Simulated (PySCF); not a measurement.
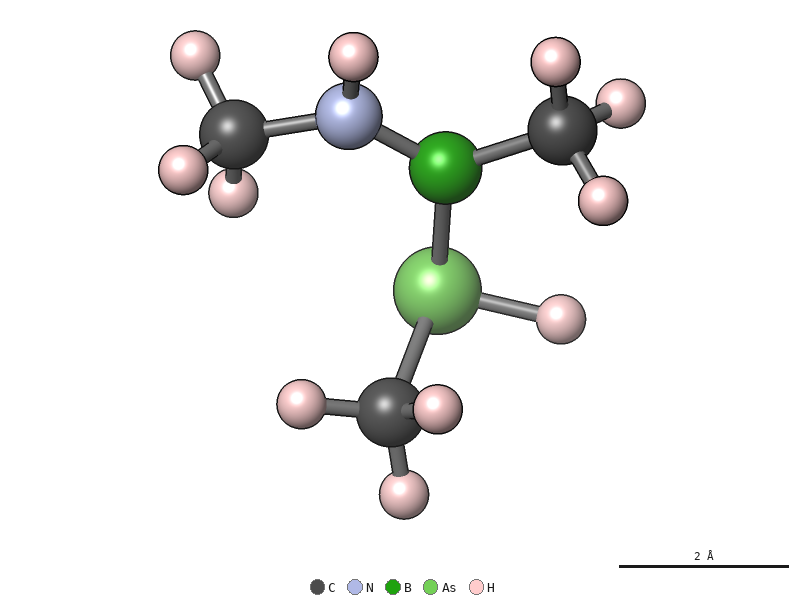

A ball-and-stick model of a molecule.

Computed geometry: GFN2-xTB optimisation. No frequency run is at hand to confirm it as a minimum.

Identify the structure.

It has 17 atoms: 3 carbon, 11 hydrogen, 1 arsenic, 1 boron and 1 nitrogen (C₃H₁₁AsBN). As SMILES it reads `CNB(C)[AsH]C`. It has no ring. The point group is C1. Coordination: 3 C tetrahedral; 1 N trigonal planar; 1 B trigonal planar; 1 As trigonal pyramidal.

The parts below concern this one geometry. Atoms keep their numbers from picture to picture.

Shape

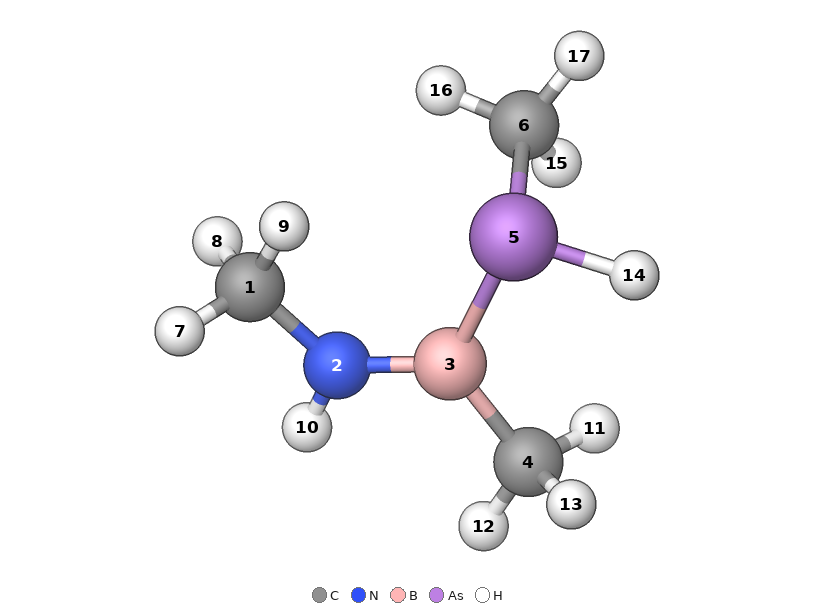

Numbered structure. No frequency run is at hand to confirm it as a minimum.

Estimate the angles C1–N2–B3, C1–N2–H10, N2–C1–H7, N2–C1–H8, N2–C1–H9, N2–B3–C4, N2–B3–As5, B3–C4–H12, B3–As5–C6, B3–As5–H14, C4–B3–As5, As5–C6–H16.

| angle | degrees |
| --- | --- |
| C1–N2–B3 | 128.3 |
| C1–N2–H10 | 111.7 |
| N2–C1–H7 | 110.8 |
| N2–C1–H8 | 111.1 |
| N2–C1–H9 | 109.4 |
| N2–B3–C4 | 118.2 |
| N2–B3–As5 | 120.6 |
| B3–C4–H12 | 113.9 |
| B3–As5–C6 | 95.2 |
| B3–As5–H14 | 94.2 |
| C4–B3–As5 | 121.2 |
| As5–C6–H16 | 109.6 |

Spin–spin coupling

No frequency run is at hand to confirm it as a minimum. Properties computed with B3LYP/pcJ-1 (pcSseg-1 on As) indirect spin-spin coupling, non-relativistic, gas phase (PySCF 2.14.0). Isotopes: 11B, 13C, 1H, 15N.

Give the spin–spin coupling constants of these pairs, with the number of bonds between them: C1/N2, N2/B3, B3/C4, C1/B3, N2/H8, N2/C4, N2/H7, B3/C6, N2/H14, N2/H11, N2/H12, B3/H8, B3/H15, B3/H9.

```csv
pair,bonds apart,J (Hz)
"C1, N2",1,−11.1
"N2, B3",1,−30.9
"B3, C4",1,54.9
"C1, B3",2,1.4
"N2, H8",2,0.8
"N2, C4",2,−2.0
"N2, H7",2,0.8
"B3, C6",2,−1.5
"N2, H14",3,−2.9
"N2, H11",3,−2.3
"N2, H12",3,−3.7
"B3, H8",3,2.9
"B3, H15",3,3.5
"B3, H9",3,5.2
```

Electronic properties

No frequency run is at hand to confirm it as a minimum. Method: B3LYP/pcJ-1 (pcSseg-1 on As), gas phase (PySCF 2.14.0).

Computed properties:

- dipole moment: 2.51 D
- HOMO energy (Kohn–Sham orbital): −6.13 eV
- LUMO energy (Kohn–Sham orbital): 0.00 eV
- HOMO–LUMO gap: 6.13 eV

Quadrupole coupling

No frequency run is at hand to confirm it as a minimum. Electric field gradients from the ground-state density, B3LYP/pcJ-1 (pcSseg-1 on As) (PySCF 2.14.0), non-relativistic apart from any core potentials.

Give the largest field-gradient component, the quadrupole coupling constant and the asymmetry for 14N at N2 (Q = 20.44 mb), 11B at B3 (Q = 40.59 mb), 75As at As5 (Q = 314 mb), 2H at H7 (Q = 2.86 mb), 2H at H8 (Q = 2.86 mb), 2H at H9 (Q = 2.86 mb), 2H at H10 (Q = 2.86 mb).

| atom | V_zz (a.u.) | e²qQ/h (MHz) | η |
| --- | --- | --- | --- |
| N2 | −0.663 | −3.19 | 0.75 |
| B3 | 0.357 | 3.41 | 0.24 |
| As5 | −2.779 | −205.0 | 0.52 |
| H7 | 0.289 | 0.194 | 0.06 |
| H8 | 0.287 | 0.193 | 0.06 |
| H9 | 0.287 | 0.193 | 0.09 |
| H10 | 0.386 | 0.259 | 0.16 |

The geometry is semi-empirical. Around As, B such bond lengths and angles can be off by a tenth of an ångström or more and by several degrees, and values that hang on the shape move with them.

The PySCF run behind this (17 atoms in its input) took 4.5 min on one thread (processor not recorded).
